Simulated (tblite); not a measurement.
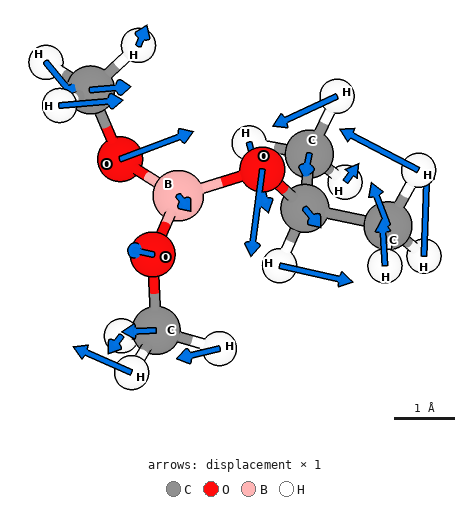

This is a relaxation of C5H13BO3. The starting structure is drawn; blue arrows show the displacements, at their true length. The two geometries are superimposed by the best rigid fit.

Style: ball-and-stick. Shown at a tilt.

Method: GFN2-xTB geometry optimisation, gas phase in tblite 0.8.0. 

What happened in the run?

An O atom moves most after the best rigid fit: 1.67 Å. Largest moves by element: O 1.67 Å, H 1.63 Å, C 0.88 Å, B 0.45 Å. Some distances before and after: B–O 1.487 → 1.358 Å, B–O 1.474 → 1.367 Å, C–H 1.116 → 1.087 Å, C–O 1.393 → 1.410 Å. Bond angles that change, for instance: B–O–C 111.5° → 125.6°, B–O–C 107.8° → 120.7°, C–O–B 110.0° → 121.4°. Among other motions, groups turn about C–O by about 160°, C–O by about 120°, B–O by about 90°. After 196 geometry steps the energy has fallen by 49.8 kcal/mol.

Time and hardware: the GFN2-xTB geometry optimisation behind this (22 atoms in its input) took 2.6 s (wall time) on one thread of Arm Neoverse N1, with a peak memory of 0.18 GiB. The host was shared with other jobs, which can slow a run.
